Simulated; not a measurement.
C$_{3}$H$_{7}$FGe (SMILES C=[CH][GeH2][CH2]F)

```xyz
12

C    -0.5994    1.3695    1.7548
C    -0.8728    0.6699    0.6471
Ge    0.4273    0.3162   -0.7577
C     0.6020   -1.6496   -0.9821
F    -0.6438   -2.1602   -1.3258
H    -1.3520    1.5435    2.5331
H     0.3899    1.8046    1.9392
H    -1.8798    0.2538    0.5132
H    -0.0500    0.8959   -2.1067
H     1.7909    0.9283   -0.3643
H     1.3274   -1.9043   -1.7745
H     0.9370   -2.1223   -0.0424
```

The calculation used RKS B3LYP-D4/def2-SVP.

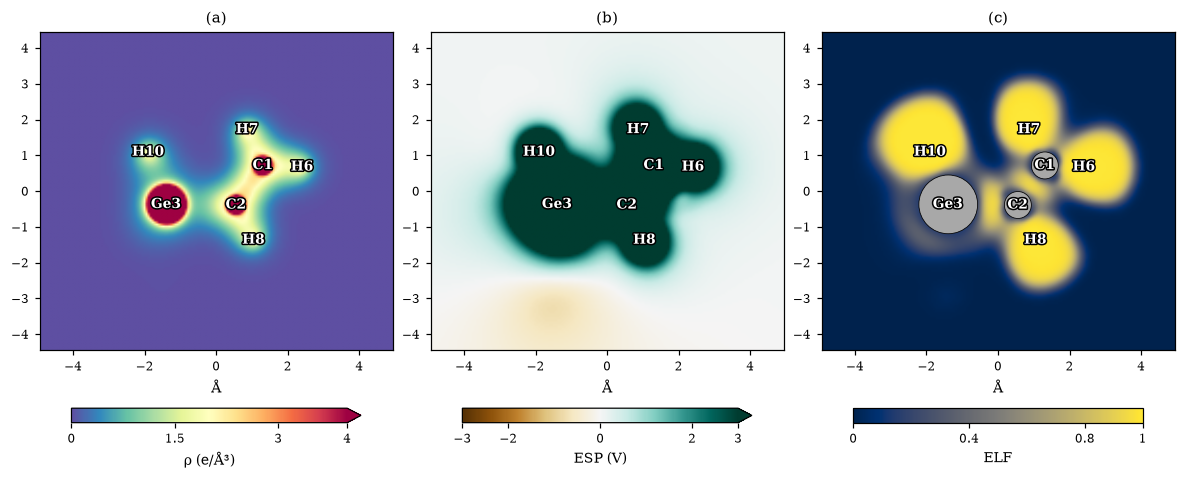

Figure 1. (a) electron density; (b) molecular electrostatic potential; (c) ELF on the plane of atoms C1, C2 and Ge3. Grey discs cover the atomic cores in the ELF map.

Read the bonding off the picture.

The section cuts through C, Ge and H sites.
C–C (1.34 Å): ρ at the midpoint is about 2.3 e/Å³; the ELF peaks at about 0.95 between the atoms: a short, multiple covalent bond.
C–Ge (1.95 Å): the density is about 0.89 e/Å³ at the midpoint; the ELF peaks at about 0.95 in the valence shell of C, 0.7 Å from its nucleus, and is about 0.70 at the midpoint.
C–H (1.10 Å): ρ is about 2 e/Å³ halfway; the ELF climbs to about 1 towards the hydrogen, as it does in any bond to H (a covalent bond by its length).
Ge–H (1.55 Å): the density is about 1 e/Å³ at the midpoint; the ELF climbs to about 1 towards the hydrogen.
In this plane, outside the dense part of the molecule, the potential is most negative (−0.8 V) near F5, which lies off the plane.

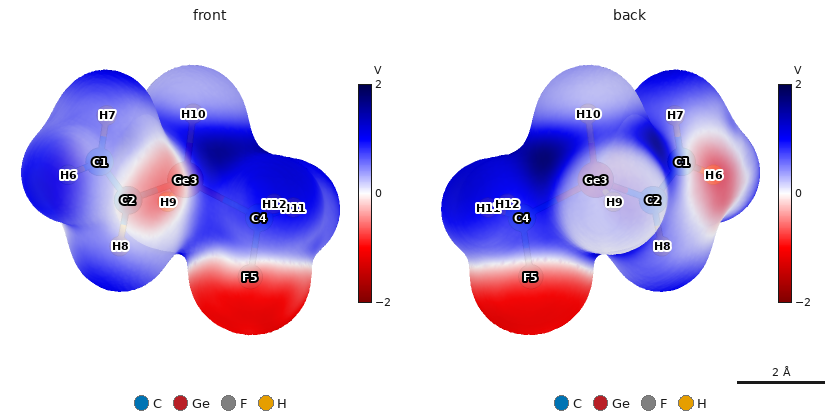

Figure 2. The molecular electrostatic potential painted on the density surface at 0.004 e/bohr³, seen from the front and from behind; red is negative and blue positive.

Which sites attract a positive test charge, and which a negative one?

A positive charge is drawn to the negative regions and a negative charge to the positive ones. The most negative region (about −1.1 V) lies over F5, the most positive (about +1.6 V) over Ge3.

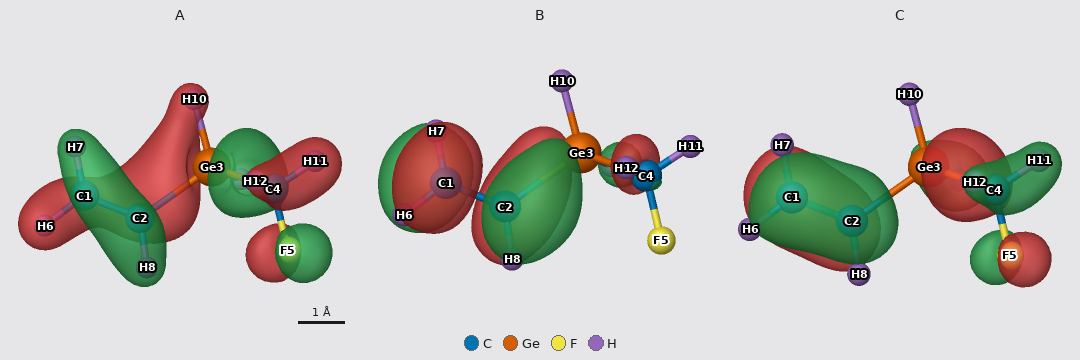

Figure 3. Three frontier orbitals at ±0.1 Å⁻³ᐟ² (green and red are the two phases), in no order.

Which picture is the HOMO−1, the HOMO and the LUMO?

A is the HOMO−1 (−8.14 eV). Its weight (Hirshfeld) is mainly on C2 (about 20 %), Ge3 (about 20 %), F5 (about 15 %), C1 (about 15 %) and C4 (about 15 %). C is the HOMO (−7.45 eV). By Hirshfeld shares it lies mainly on C1 (about 30 %), C2 (about 25 %), C4 (about 15 %), Ge3 (about 10 %) and F5 (about 10 %). B is the LUMO (−0.43 eV). Its weight (Hirshfeld) is mainly on C1 (about 40 %), C2 (about 30 %) and Ge3 (about 10 %); π-antibonding (π*) across C1–C2.

What is the HOMO–LUMO gap?

7.02 eV between the orbital energies.

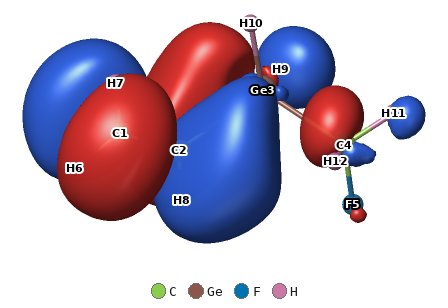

Figure 4. The LUMO at ±0.06 Å⁻³ᐟ² (blue and red are the two phases), seen across its widest extent.

What is the character of this orbital?

By Hirshfeld shares it lies mainly on C1 (about 40 %), C2 (about 30 %) and Ge3 (about 10 %); π-antibonding (π*) across C1–C2. Its energy is −0.43 eV.

The B3LYP-D4/def2-SVP relaxation behind this (12 atoms in its input) took 1.9 min on 2 threads of Intel Xeon Platinum 8259CL (Skylake/Cascade Lake), with a peak memory of 0.34 GiB. Command: `dft run input.yaml --threads 2 --pin off --max-ram 3072MiB --backend cpu --events-out ev --progress --plain --runs-dir out`. The host was shared with other jobs. The program was a development build.
